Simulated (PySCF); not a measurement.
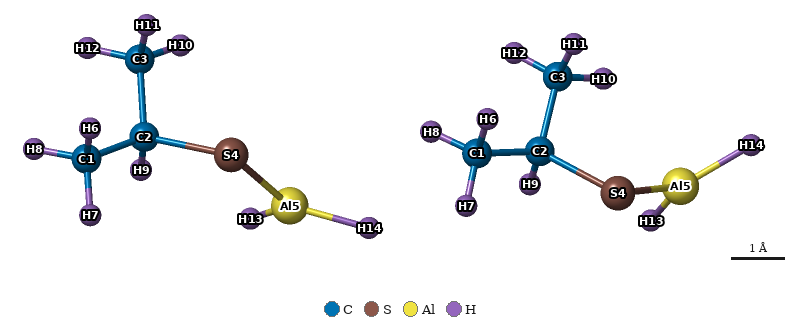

Two geometries of C3H9AlS, drawn at one scale. One is the start of a relaxation, the other its converged end. Style: ball-and-stick. Shown at a tilt.

These are results of PBE0-D3(BJ)/def2-SVP geometry optimisation, gas phase in PySCF 2.14.0, density-fitted response routines, not measurements. 

### Which of the two is the end point?

The left one is the relaxed one. The start comes from GFN2-xTB. Its atoms were then displaced at random by about 0.01 Å. The largest move after the best rigid fit is that of H14, 1.65 Å. By element the largest moves are H 1.65 Å, S 0.78 Å, C 0.47 Å, Al 0.41 Å. Some distances before and after: Al5–H13 1.538 → 1.589 Å, C2–S4 1.901 → 1.856 Å, C1–H7 1.061 → 1.099 Å, Al5–H14 1.548 → 1.584 Å. Among the angles between lasting bonds that change: C2–S4–Al5 90.4° → 102.6°, S4–Al5–H14 122.7° → 117.1°, H13–Al5–H14 119.2° → 124.9°. Among other motions, groups turn about S4–Al5 by about 55°, C2–S4 by about 40°. Over 12 geometry steps the energy falls by 9.20 kcal/mol.

The PBE0-D3(BJ)/def2-SVP geometry optimisation behind this (14 atoms in its input) took 82 s of wall time on one thread of Arm Neoverse V1, with a peak memory of 0.52 GiB. The host was shared with other jobs, which can slow a run.
